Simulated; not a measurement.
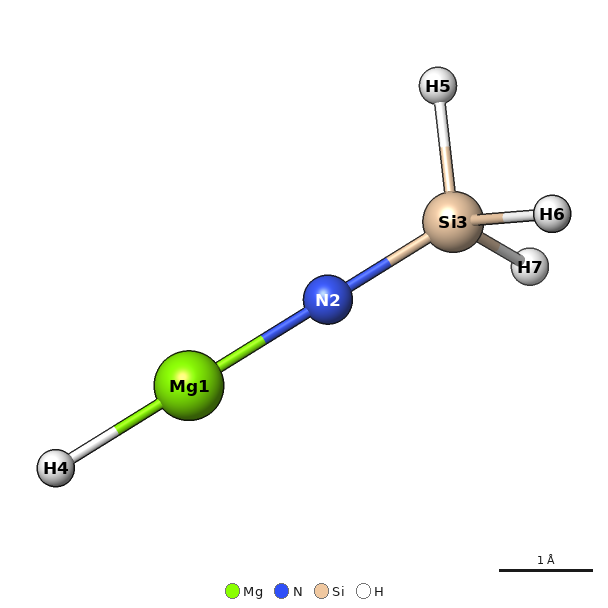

The view is orthographic, and the bar gives the scale. State: charge −1, singlet. The computed structure is the end point of a PBE0-D4/def2-TZVPD optimisation. No frequency run is at hand to confirm it as a minimum.

Give an XYZ file in the frame of the picture: x to the right, y up, z towards the viewer, origin at the mean of the atomic positions.

```xyz
7
H4MgNSi
Mg  -1.90  -1.18   0.50
N   -0.39  -0.24   0.10
Si   0.97   0.60  -0.26
H   -3.34  -2.07   0.88
H    0.81   2.08  -0.61
H    2.05   0.69   0.83
H    1.80   0.12  -1.44
```

The PBE0-D4/def2-TZVPD relaxation behind this (7 atoms in its input) took 19 s on 2 threads of AMD EPYC 9R45. The host was shared, and the program was a development build.
